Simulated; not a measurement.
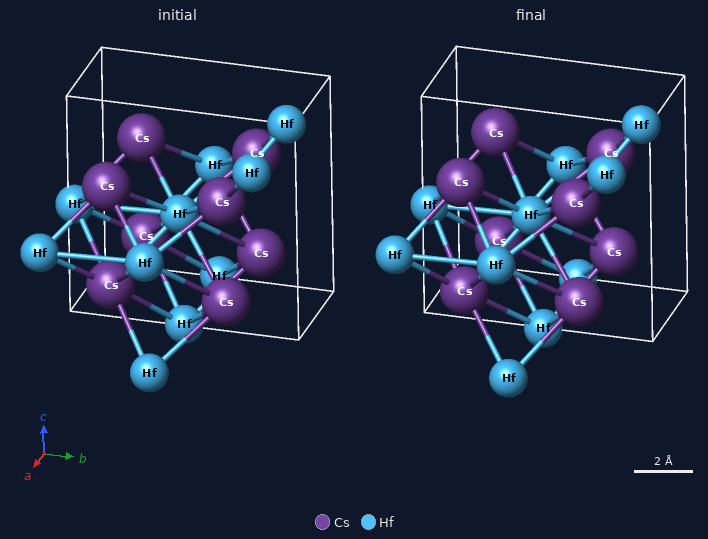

The structure of crystalline CsHf (a generated structure, set up in P1) (coarse preliminary run) before (left) and after (right) a relaxation, at one scale.

Style: ball-and-stick. Shown: the cell of the calculation, repeated 2 × 1 × 1 with one cell outlined, from a free direction.

Method: DFT PBE, scalar-relativistic, plane waves, PAW. Set-up: plane-wave cutoff 420 eV; k-point mesh 6 × 4 × 4; occupations gaussian; smearing width 0.2 eV; no spin polarisation; cell and atoms relaxed; force threshold 0.025 eV/Å; at most 60 steps.

### What changed between the two?

The run was cut off at its time limit before the relaxation converged, so the last structure is only a point on the way. The largest move relative to the cell is that of a Hf atom, 0.20 Å along [0 2 −1]. Largest moves by element: Hf 0.20 Å, Cs 0.19 Å. The drawn cell changes as follows: a 4.155 → 4.148 Å (−0.2 %), b 8.276 → 8.270 Å (−0.1 %), c 8.450 → 8.430 Å (−0.2 %), β 87.0° → 88.5°; the volume changes by −0.4 %. Among the contacts that change: Cs–Hf 4.075 → 3.893 Å, Hf–Hf 3.818 → 3.649 Å, Cs–Hf 3.745 → 3.581 Å, Hf–Hf 3.816 → 3.670 Å. The space group stays P1 (No. 1). Over 1 geometry step the energy falls by 61.7 meV per atom. The largest force component goes from 0.78 to 0.65 eV/Å. The pressure goes from 0.04 to −0.09 GPa. The run took 6.7 min on 1 thread of Arm Neoverse V1, on a shared host, peak memory 1.1 GiB.
